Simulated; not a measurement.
## Geometry relaxation, with input and output: GaH4OF

- system: GaH4OF
- method: RKS revPBE/def2-SVP

The input holds or restrains some coordinates. It belongs to a series of runs on one base structure; here: pulled along the bonds that form and break, towards end B. Figures and captions count atoms from 1; the log counts them from 0 in places.

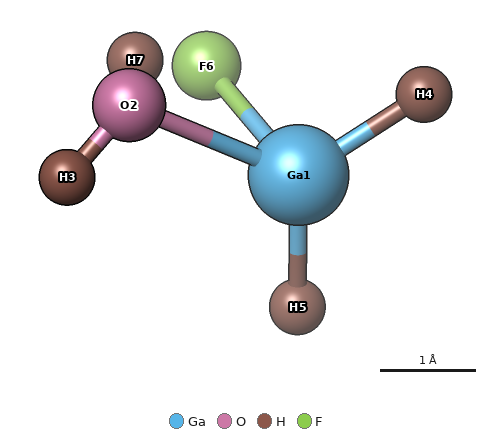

The starting structure (ball-and-stick view, seen at a tilt; atoms are numbered from 1 in the order of the input). Sticks mark near contacts. Bond lengths as drawn: F–Ga 2.00 Å, Ga–H 1.57 Å, Ga–O 2.14 Å and H–O 1.01 Å.

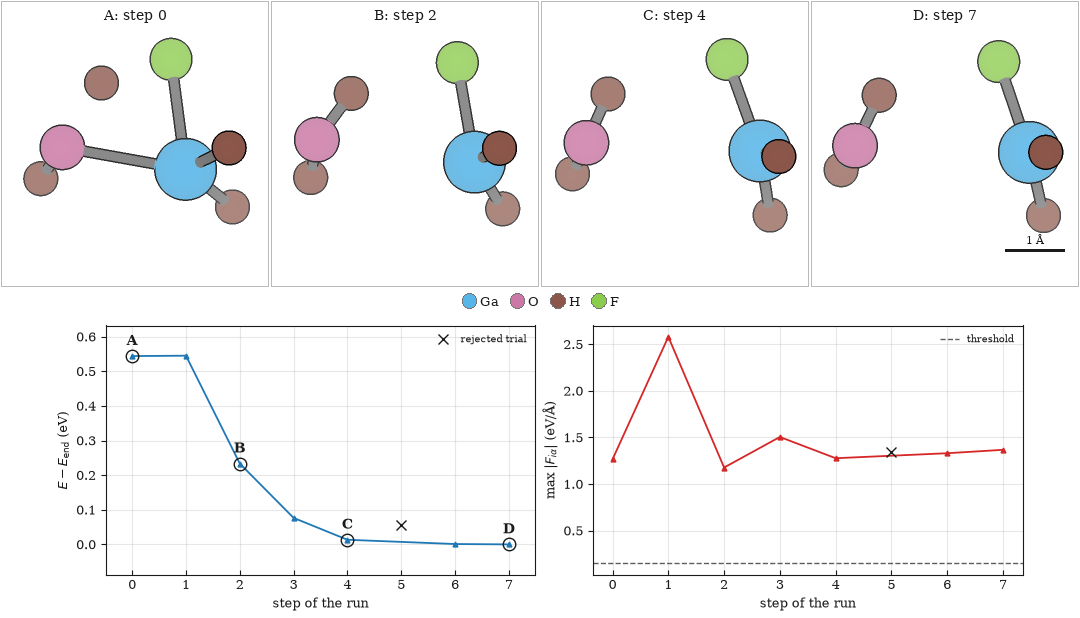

Frames of the restrained relaxation (ball-and-stick view, seen at a tilt) above the curves, on which the letters mark them (the first geometry is step 0 here and step 1 in the log).

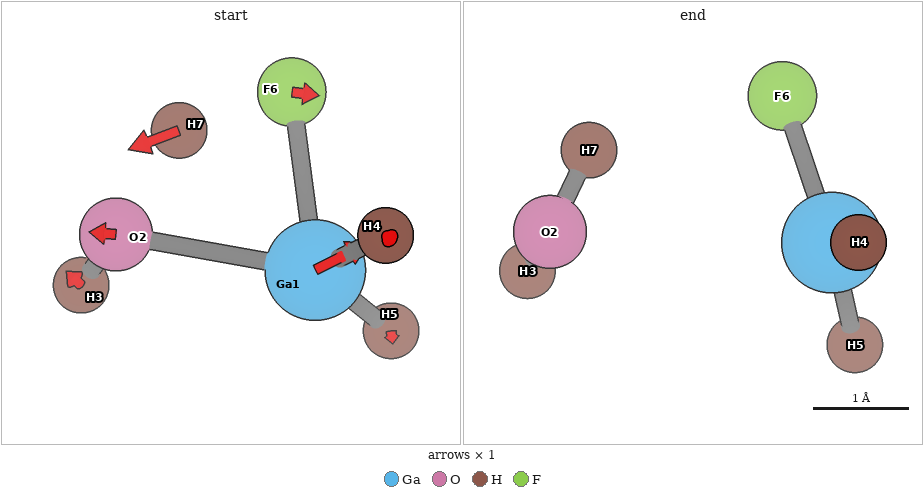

Before (left) and after (right) the restrained relaxation, at one scale (ball-and-stick view, seen at a tilt). The red arrows give the displacements, at true length. The atom that moves furthest after the best rigid fit is Ga1 (0.65 Å). By element the largest moves are Ga 0.65 Å, H 0.59 Å, F 0.30 Å, O 0.30 Å. Among the contacts that change: Ga1–O2 2.140 → 2.976 Å, O2–H7 1.330 → 0.994 Å, Ga1–F6 2.000 → 1.750 Å, O2–H3 1.010 → 0.976 Å. New bonds form: O2–H7 (1.33 → 0.99 Å). Bonds break: Ga1–O2 (2.14 → 2.98 Å). Among the angles that change: H4–Ga1–F6 96.8° → 114.1°, H4–Ga1–H5 120.0° → 132.6°, H5–Ga1–F6 101.3° → 112.9°. After 7 geometry steps the energy has fallen by 0.544 eV. The largest force component goes from 1.3 to 1.4 eV/Å. The line search rejected the trial step at point 5 (counted from 0) and went back. (Atoms are counted from 1 in the order of the input.)

The input and output of the run follow.

Input file:
```yaml
crystal:
  periodic: [false, false, false]
  atoms:
    - { symbol: Ga, position_ang: [0.0, 0.0, 0.0] }
    - { symbol: O, position_ang: [0.0, 0.0, 2.14] }
    - { symbol: H, position_ang: [-0.9095, -0.2814, 2.4771] }
    - { symbol: H, position_ang: [1.3596, 0.0, -0.785] }
    - { symbol: H, position_ang: [-1.3596, 0.0, -0.785] }
    - { symbol: F, position_ang: [0.0896, 1.8959, 0.6306] }
    - { symbol: H, position_ang: [0.0595, 1.2585, 1.7126] }
basis:
  gaussian: { orbitals: def2-SVP }
hamiltonian:
  xc: revpbe
relax:
  f_tol: 0.15
  max_steps: 25
  restrain:
    - { distance: [0, 5], at: 1.7, k: 30.0 }
    - { distance: [6, 1], at: 1.01, k: 30.0 }
    - { distance: [0, 1], at: 2.99, k: 30.0 }
    - { distance: [6, 5], at: 2.12, k: 30.0 }
```

Command:
```bash
dft run input.yaml --threads 1 --pin off --max-ram 2048MiB --backend cpu --events-out ev --progress --plain --runs-dir out
```

Output:
```
The last accepted step is kept in [file] (removed where the run ends without a failure and the disk answers)
Engine: dft, aarch64-unknown-linux-gnu
Functional definition: revPBE
  parameter kappa = 1.245
  parameter beta = 0.06672455060314922
  exchange = pbe_x(kappa = kappa, mu = beta*pi^2/3)
  correlation = pbe_c(beta = beta)
878 factors; their error is unknown
mean field evaluation 1: about -57185.2839 eV, gradient 6.2e1 eV
mean field evaluation 2: about -57149.1807 eV, gradient 1.4e2 eV
mean field evaluation 4: about -57191.2808 eV, gradient 1.3e1 eV
mean field evaluation 8: about -57191.5681 eV, gradient 2.6e-1 eV
mean field evaluation 16: about -57191.5303 eV, gradient 7.1e-5 eV
mean field -57191.53032344 eV, -2101.7499735747 hartree, gradient 7.1e-5 eV, S^2 0.000000; 0 other end points of the search recorded, 0 dependent functions left out
the calculation of the forces begins
reference -57191.53036990 eV, -2101.7499752824 hartree; 26, 26 occupied and 54, 54 virtual orbitals, 878 factors
relax step   1: F+E_penalty+E_count = -57191.53032344 eV  Δ(F+E_penalty+E_count) = +0.000e0 eV  max|allowed force component| = 1.266e0 eV/Å  E_restraint = 24.92145917 eV  max|allowed force component, restraints' pulls added| = 2.505e1 eV/Å  Δτ_max = 0.0000 Å  (26 SCF iters, accepted)
  distance Ga 0 - F 5 = 2.0000 Å
  distance H 6 - O 1 = 1.3304 Å
  distance Ga 0 - O 1 = 2.1400 Å
  distance H 6 - F 5 = 1.2561 Å
these checks for a lower state are left out or cut short: starts, cluster_reference, orbital_swaps, neighbouring_geometries, increment
878 factors; their error is unknown
mean field -57191.52923072 eV, -2101.7499334182 hartree, gradient 1.0e-5 eV, S^2 0.000000; 0 other end points of the search recorded, 0 dependent functions left out
the calculation of the forces begins
reference -57191.52927764 eV, -2101.7499351423 hartree; 26, 26 occupied and 54, 54 virtual orbitals, 878 factors
relax step   2: F+E_penalty+E_count = -57191.52923072 eV  Δ(F+E_penalty+E_count) = +1.093e-3 eV  max|allowed force component| = 2.580e0 eV/Å  E_restraint = 9.56292237 eV  max|allowed force component, restraints' pulls added| = 1.738e1 eV/Å  Δτ_max = 0.1943 Å  (33 SCF iters, accepted)
  distance Ga 0 - F 5 = 1.9090 Å
  distance H 6 - O 1 = 1.1706 Å
  distance Ga 0 - O 1 = 2.4788 Å
  distance H 6 - F 5 = 1.5662 Å
these checks for a lower state are left out or cut short: starts, cluster_reference, orbital_swaps, neighbouring_geometries, increment
878 factors; their error is unknown
mean field evaluation 32: about -57191.8408 eV, gradient 5.5e-6 eV
mean field -57191.84080605 eV, -2101.7613836003 hartree, gradient 5.5e-6 eV, S^2 0.000000; 0 other end points of the search recorded, 0 dependent functions left out
the calculation of the forces begins
reference -57191.84085349 eV, -2101.7613853437 hartree; 26, 26 occupied and 54, 54 virtual orbitals, 878 factors
relax step   3: F+E_penalty+E_count = -57191.84080605 eV  Δ(F+E_penalty+E_count) = -3.116e-1 eV  max|allowed force component| = 1.177e0 eV/Å  E_restraint = 2.15917201 eV  max|allowed force component, restraints' pulls added| = 7.055e0 eV/Å  Δτ_max = 0.1948 Å  (33 SCF iters, accepted)
  distance Ga 0 - F 5 = 1.8196 Å
  distance H 6 - O 1 = 1.0232 Å
  distance Ga 0 - O 1 = 2.7189 Å
  distance H 6 - F 5 = 1.8834 Å
these checks for a lower state are left out or cut short: starts, cluster_reference, orbital_swaps, neighbouring_geometries, increment
878 factors; their error is unknown
mean field -57191.99770266 eV, -2101.7671494443 hartree, gradient 2.3e-5 eV, S^2 0.000000; 0 other end points of the search recorded, 0 dependent functions left out
the calculation of the forces begins
reference -57191.99775038 eV, -2101.7671511979 hartree; 26, 26 occupied and 54, 54 virtual orbitals, 878 factors
relax step   4: F+E_penalty+E_count = -57191.99770266 eV  Δ(F+E_penalty+E_count) = -1.569e-1 eV  max|allowed force component| = 1.505e0 eV/Å  E_restraint = 0.08795710 eV  max|allowed force component, restraints' pulls added| = 1.753e0 eV/Å  Δτ_max = 0.1963 Å  (32 SCF iters, accepted)
  distance Ga 0 - F 5 = 1.7480 Å
  distance H 6 - O 1 = 0.9742 Å
  distance Ga 0 - O 1 = 2.9465 Å
  distance H 6 - F 5 = 2.1004 Å
these checks for a lower state are left out or cut short: starts, cluster_reference, orbital_swaps, neighbouring_geometries, increment
878 factors; their error is unknown
mean field -57192.06091152 eV, -2101.7694723272 hartree, gradient 7.0e-5 eV, S^2 0.000000; 0 other end points of the search recorded, 0 dependent functions left out
the calculation of the forces begins
reference -57192.06095985 eV, -2101.7694741031 hartree; 26, 26 occupied and 54, 54 virtual orbitals, 878 factors
relax step   5: F+E_penalty+E_count = -57192.06091152 eV  Δ(F+E_penalty+E_count) = -6.321e-2 eV  max|allowed force component| = 1.277e0 eV/Å  E_restraint = 0.06087364 eV  max|allowed force component, restraints' pulls added| = 8.095e-1 eV/Å  Δτ_max = 0.2000 Å  (29 SCF iters, accepted)
  distance Ga 0 - F 5 = 1.7563 Å
  distance H 6 - O 1 = 0.9952 Å
  distance Ga 0 - O 1 = 2.9655 Å
  distance H 6 - F 5 = 2.1117 Å
these checks for a lower state are left out or cut short: starts, cluster_reference, orbital_swaps, neighbouring_geometries, increment
878 factors; their error is unknown
mean field -57192.01805138 eV, -2101.7678972461 hartree, gradient 2.4e-5 eV, S^2 0.000000; 0 other end points of the search recorded, 0 dependent functions left out
the calculation of the forces begins
reference -57192.01809966 eV, -2101.7678990204 hartree; 26, 26 occupied and 54, 54 virtual orbitals, 878 factors
relax step   6: F+E_penalty+E_count = -57192.01805138 eV  Δ(F+E_penalty+E_count) = +4.286e-2 eV  max|allowed force component| = 1.349e0 eV/Å  E_restraint = 0.05328798 eV  max|allowed force component, restraints' pulls added| = 1.547e0 eV/Å  Δτ_max = 0.1941 Å  (32 SCF iters, rejected (line search))
  distance Ga 0 - F 5 = 1.7558 Å
  distance H 6 - O 1 = 1.0186 Å
  distance Ga 0 - O 1 = 2.9802 Å
  distance H 6 - F 5 = 2.1365 Å
these checks for a lower state are left out or cut short: starts, cluster_reference, orbital_swaps, neighbouring_geometries, increment
878 factors; their error is unknown
mean field -57192.07322213 eV, -2101.7699247335 hartree, gradient 7.5e-6 eV, S^2 0.000000; 0 other end points of the search recorded, 0 dependent functions left out
the calculation of the forces begins
reference -57192.07327053 eV, -2101.7699265125 hartree; 26, 26 occupied and 54, 54 virtual orbitals, 878 factors
relax step   7: F+E_penalty+E_count = -57192.07322213 eV  Δ(F+E_penalty+E_count) = -1.231e-2 eV  max|allowed force component| = 1.331e0 eV/Å  E_restraint = 0.04649589 eV  max|allowed force component, restraints' pulls added| = 3.324e-1 eV/Å  Δτ_max = 0.0970 Å  (27 SCF iters, accepted)
  distance Ga 0 - F 5 = 1.7510 Å
  distance H 6 - O 1 = 0.9948 Å
  distance Ga 0 - O 1 = 2.9737 Å
  distance H 6 - F 5 = 2.1176 Å
these checks for a lower state are left out or cut short: starts, cluster_reference, orbital_swaps, neighbouring_geometries, increment
878 factors; their error is unknown
mean field evaluation 64: about -57192.1135 eV, gradient 2.0e-2 eV
mean field -57192.07426106 eV, -2101.7699629138 hartree, gradient 2.2e-5 eV, S^2 0.000000; 0 other end points of the search recorded, 0 dependent functions left out
the calculation of the forces begins
reference -57192.07430930 eV, -2101.7699646866 hartree; 26, 26 occupied and 54, 54 virtual orbitals, 878 factors
relax step   8: F+E_penalty+E_count = -57192.07426106 eV  Δ(F+E_penalty+E_count) = -1.039e-3 eV  max|allowed force component| = 1.367e0 eV/Å  E_restraint = 0.04375029 eV  max|allowed force component, restraints' pulls added| = 4.012e-2 eV/Å  Δτ_max = 0.0503 Å  (25 SCF iters, accepted)
  distance Ga 0 - F 5 = 1.7495 Å
  distance H 6 - O 1 = 0.9935 Å
  distance Ga 0 - O 1 = 2.9761 Å
  distance H 6 - F 5 = 2.1204 Å
878 factors; their error is unknown
mean field -57192.07426106 eV, -2101.7699629138 hartree, gradient 2.2e-5 eV, S^2 0.000000; 1 other end points of the search recorded, 0 dependent functions left out
the calculation of the forces begins
reference -57192.07430930 eV, -2101.7699646866 hartree; 26, 26 occupied and 54, 54 virtual orbitals, 878 factors
Total energy: -57192.07430930 eV, -2101.7699646866 hartree
Atom 0 at     0.053870     0.389292    -0.509169 Å, force    -0.037824    -1.367496    -0.285055 eV/Å
Atom 1 at    -0.019918    -0.014606     2.438449 Å, force     0.075029     0.535773    -0.517623 eV/Å
Atom 2 at    -0.959965    -0.126339     2.677447 Å, force    -0.016235     0.011821    -0.020906 eV/Å
Atom 3 at     1.485986    -0.112214    -0.922785 Å, force     0.007016    -0.002143     0.000216 eV/Å
Atom 4 at    -1.397399    -0.140259    -0.829435 Å, force     0.009850     0.001179    -0.006680 eV/Å
Atom 5 at     0.047534     1.926263     0.326584 Å, force    -0.000670     1.315901     0.699306 eV/Å
Atom 6 at     0.029492     0.950863     2.209209 Å, force    -0.037165    -0.495034     0.130744 eV/Å
Dipole moment:    -0.276827    -0.109063    -0.013358 e Å
```

Trajectory as extended XYZ (Å, eV, eV/Å), 8 frames, from step=1 to step=8:
```
7
Properties=species:S:1:pos:R:3:forces:R:3 step=1 energy=-57191.53032
Ga    0.0000    0.0000    0.0000    0.1499   1.0185   0.1486
O     0.0000    0.0000    2.1400   -0.8218   0.7555  -1.2554
H    -0.9095   -0.2814    2.4771    1.1531   0.6688  -0.4588
H     1.3596    0.0000   -0.7850    0.3283  -0.5637   0.3212
H    -1.3596    0.0000   -0.7850   -0.4043  -0.4576   0.3365
F     0.0896    1.8959    0.6306   -0.0232  -0.4048   1.2660
H     0.0595    1.2585    1.7126   -0.3821  -1.0167  -0.3581
7
Properties=species:S:1:pos:R:3:forces:R:3 step=2 energy=-57191.52923
Ga    0.0063    0.0966   -0.1652    0.1958   1.5241   0.6408
O     0.0111    0.0512    2.3132   -0.0428   1.8626  -2.1467
H    -0.9148   -0.2764    2.4836    0.5951   0.9119  -0.1410
H     1.3824   -0.0087   -0.7935    0.9267  -0.6878  -0.0645
H    -1.3812   -0.0067   -0.7918   -0.8712  -0.5543   0.1020
F     0.0893    1.8885    0.4876   -0.1252  -0.4763   0.6281
H     0.0465    1.1284    1.8563   -0.6783  -2.5802   0.9814
7
Properties=species:S:1:pos:R:3:forces:R:3 step=3 energy=-57191.84081
Ga    0.0113    0.1869   -0.2916    0.1001   1.0082   0.2853
O     0.0186    0.0797    2.4251   -0.1206   0.3512  -1.1773
H    -0.9124   -0.2601    2.4839    0.5689   0.8344  -0.0502
H     1.4041   -0.0219   -0.7978    1.1529  -0.7674  -0.2115
H    -1.4003   -0.0179   -0.7917   -0.9969  -0.5991   0.0057
F     0.0881    1.8890    0.3469   -0.1480   0.2603   0.5393
H     0.0301    1.0173    2.0155   -0.5563  -1.0877   0.6087
7
Properties=species:S:1:pos:R:3:forces:R:3 step=4 energy=-57191.99770
Ga    0.0219    0.3123   -0.4422    0.0348  -0.9042  -0.3335
O     0.0215    0.0598    2.4935    0.1246  -0.6338  -0.4117
H    -0.9114   -0.2345    2.5011    0.0564   0.3263   0.0533
H     1.4727   -0.0799   -0.8093    0.2469  -0.3947  -0.1148
H    -1.4544   -0.0638   -0.7834   -0.1397  -0.2753   0.0256
F     0.0772    1.9056    0.2747   -0.0757   1.5053   0.8249
H     0.0120    0.9736    2.1559   -0.2474   0.3764  -0.0438
7
Properties=species:S:1:pos:R:3:forces:R:3 step=5 energy=-57192.06091
Ga    0.0790    0.4076   -0.5164   -0.2426  -1.2773  -0.0448
O    -0.0045    0.0378    2.4248   -0.8266   0.3981  -0.2553
H    -0.9422   -0.2077    2.6421    0.7082   0.1532  -0.1631
H     1.4587   -0.1548   -0.9941    0.1533   0.0468  -0.0387
H    -1.3814   -0.1545   -0.7679    0.0447   0.1106  -0.0125
F     0.1191    1.9315    0.3559    0.0028   1.1634   0.4808
H    -0.0892    1.0131    2.2460    0.1602  -0.5948   0.0336
7
Properties=species:S:1:pos:R:3:forces:R:3 step=6 energy=-57192.01805 accepted=F
Ga    0.0706    0.3961   -0.4566   -0.0752  -1.2899  -0.4917
O    -0.0166   -0.0307    2.4917   -0.3457   1.3493  -1.0618
H    -0.9806   -0.1589    2.6599    0.4213   0.0832  -0.0925
H     1.4849   -0.1113   -0.9339   -0.0212   0.0048   0.1026
H    -1.3926   -0.1305   -0.7469    0.0513  -0.0133   0.0710
F     0.0698    1.9955    0.2677    0.0163   1.0547   0.7183
H     0.0041    0.9128    2.1084   -0.0469  -1.1888   0.7542
7
Properties=species:S:1:pos:R:3:forces:R:3 step=7 energy=-57192.07322
Ga    0.0536    0.3915   -0.5106   -0.0548  -1.3309  -0.2623
O     0.0003    0.0070    2.4377   -0.3279   0.5073  -0.4154
H    -0.9367   -0.1635    2.6846    0.3191   0.0735  -0.0993
H     1.4741   -0.1405   -0.9204    0.0425   0.0158   0.0059
H    -1.3965   -0.1263   -0.8595    0.0013   0.0163   0.0192
F     0.0537    1.9260    0.3327   -0.0031   1.2801   0.6506
H    -0.0089    0.9789    2.2258    0.0228  -0.5622   0.1013
7
Properties=species:S:1:pos:R:3:forces:R:3 step=8 energy=-57192.07426
Ga    0.0539    0.3893   -0.5092   -0.0378  -1.3675  -0.2851
O    -0.0199   -0.0146    2.4384    0.0750   0.5358  -0.5176
H    -0.9600   -0.1263    2.6774   -0.0162   0.0118  -0.0209
H     1.4860   -0.1122   -0.9228    0.0070  -0.0021   0.0002
H    -1.3974   -0.1403   -0.8294    0.0098   0.0012  -0.0067
F     0.0475    1.9263    0.3266   -0.0007   1.3159   0.6993
H     0.0295    0.9509    2.2092   -0.0372  -0.4950   0.1307
```

Key numbers:

- outcome: converged under the restraints of the input
- total energy: −57192.0743 eV
- mean-field energy: −57192.0743 eV
- largest force (length of the vector) at the end, held atoms and coordinates included: 1.490 eV/Å
- hardware: 1 thread of Arm Neoverse V2, 24 GiB of memory available, shared host
- wall time: 15 s
- peak memory: 0.14 GiB
